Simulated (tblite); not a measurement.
# Polarizability calculation, with input and output: SiN2H4BrCl

System: SiN2H4BrCl, SMILES N[Si](N)(Cl)Br.
Method: GFN2-xTB, R-SCC (tblite 0.8.0).

The geometry comes from this level: PBE0-D4/def2-TZVP.

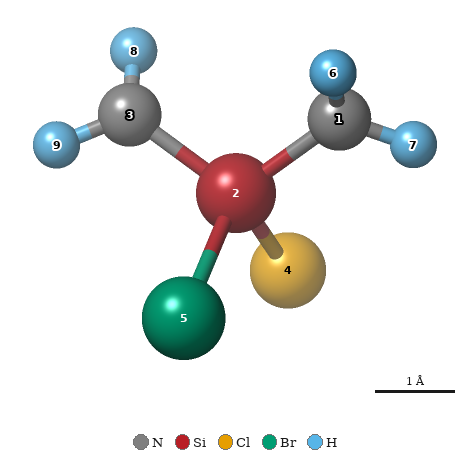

**Figure 1.** The structure (ball-and-stick view, seen at a tilt; atoms are numbered from 1 in the order of the input).

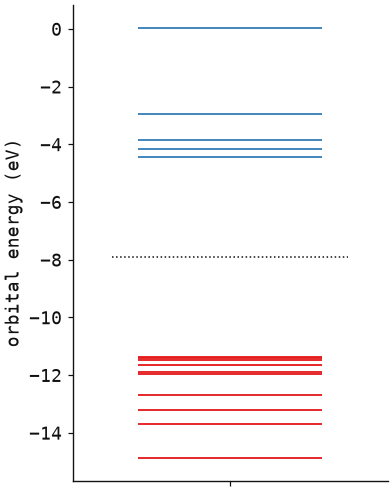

**Figure 2.** Orbital energies near the frontier; the dotted line parts filled from empty levels, and levels within 0.02 eV of each other stand side by side. Highest filled −11.36 eV, lowest empty −4.44 eV, 6.92 eV apart.

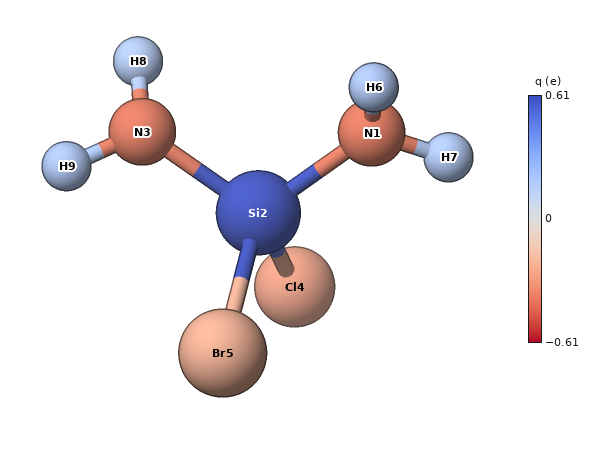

**Figure 3.** Mulliken charges, as the colour of each atom (ball-and-stick view, seen at a tilt; atoms are numbered from 1 in the order of the input). By element: N −0.39 to −0.38, Si +0.58, Cl −0.30, Br −0.20 and H +0.17 to +0.18 e.

These pictures come from the run below.

**The input (script.py)**
```python
# GFN2-xTB finite-field polarizability
import json
import numpy as np
from tblite.interface import Calculator
from tblite.library import ffi
from tblite.interface import symbols_to_numbers

symbols = list(map(str, np.loadtxt("input.xyz", skiprows=2, usecols=0, dtype=str, ndmin=1)))
numbers = np.array(symbols_to_numbers(symbols))
positions = np.loadtxt("input.xyz", skiprows=2, usecols=(1, 2, 3), ndmin=2) / 0.529177210903

def dipole(field):
    xtb = Calculator("GFN2-xTB", numbers, positions, charge=0, uhf=0)
    xtb.set("verbosity", 0)
    xtb.set("accuracy", 0.01)
    xtb.add("electric-field", ffi.new("double[3]", list(field)))
    return xtb.singlepoint()

F = 0.001  # field step, atomic units
res = dipole([0.0, 0.0, 0.0])
alpha = np.array([(dipole(F * v).get('dipole') - dipole(-F * v).get('dipole')) / (2 * F) for v in np.eye(3)])
print(f"E = {res.get('energy'):.8f} Eh")
print("polarizability tensor (bohr^3)")
for row in alpha:
    print("".join(f"{v:12.4f}" for v in row))
w = np.linalg.eigvalsh((alpha + alpha.T) / 2)
print("principal values", np.round(w, 3), " isotropic %.3f" % w.mean())
out = {k: np.asarray(res.get(k)).tolist() for k in ("energy", "gradient", "charges", "dipole", "orbital-energies", "orbital-occupations")}
out.update(symbols=symbols, positions=(positions * 0.529177210903).tolist(), alpha=alpha.tolist())
json.dump(out, open("results.json", "w"))
```

**File input.xyz**
```
9

N     -0.571500     1.271000    -0.470500
Si     0.239600    -0.204900    -0.327300
N     -0.030700    -0.831700     1.217800
Cl    -0.437500    -1.326700    -1.911500
Br     2.457300    -0.148100    -0.526500
H     -0.402700     2.000400     0.203600
H     -0.804300     1.635100    -1.379700
H     -0.972800    -0.947900     1.555600
H      0.611000    -1.493400     1.621400
```

Command:
```bash
python script.py
```

**Output**
```
E = -18.36551002 Eh
polarizability tensor (bohr^3)
    151.7132     14.5063     17.5293
     14.5072     98.5838     11.5523
     17.5298     11.5520    107.2345
principal values [ 90.481 104.434 162.616]  isotropic 119.177
```

**Summary**

- outcome: converged
- total energy: −18.365510 hartree
- basis functions: 39
- largest force: 1.151 eV/Å
- HOMO: −11.36 eV
- LUMO: −4.44 eV
- dipole moment: 5.71 D
- hardware: 1 thread of Intel Xeon @ 2.50GHz (Skylake/Cascade Lake), 189 GiB of memory available, shared host
- peak memory: 0.067 GiB

Run time: the tblite run behind this (9 atoms in its input) took 0.49 s (wall time) on one thread of Intel Xeon at 2.5 GHz (Skylake/Cascade Lake). The machine was shared, so the time is rough.
